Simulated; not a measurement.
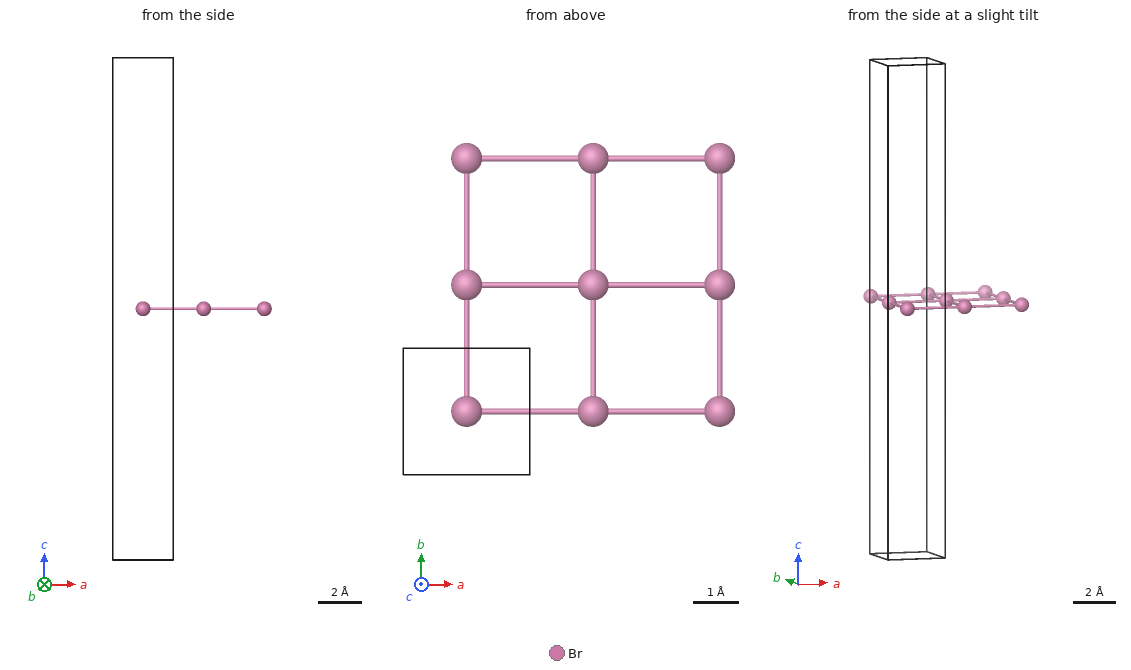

A ball-and-stick picture of a periodic sheet, seen from the side, from above and from the side at a slight tilt. The surface normal points up in side views; the box is the simulation cell. 3×3 cells are drawn in the plane, with atoms at the edges repeated.

The cell holds 1 Br.

**What is the slab's thickness, atom centre to atom centre?**

About 0.0 Å from the lowest to the highest atom, with about 24 Å of vacuum to the next image.

**Describe the coordination and connectivity.**

Each Br atom is coordinated by four Br in a square planar arrangement at about 2.9 Å. The contacts within bonding distance build Br layers parallel to the surface.

Source of the structure: a structure type filled with this element by a generator (whether the element takes this form wasn't checked). The geometry is the end of a relaxation with the program, DFT PBE, scalar-relativistic, plane waves, PAW.

Run time: the PBE cell relaxation behind this took 41 s of wall time on one thread of Arm Neoverse V1, with a peak memory of 0.45 GiB. The host was shared with other jobs. The program was a development build.
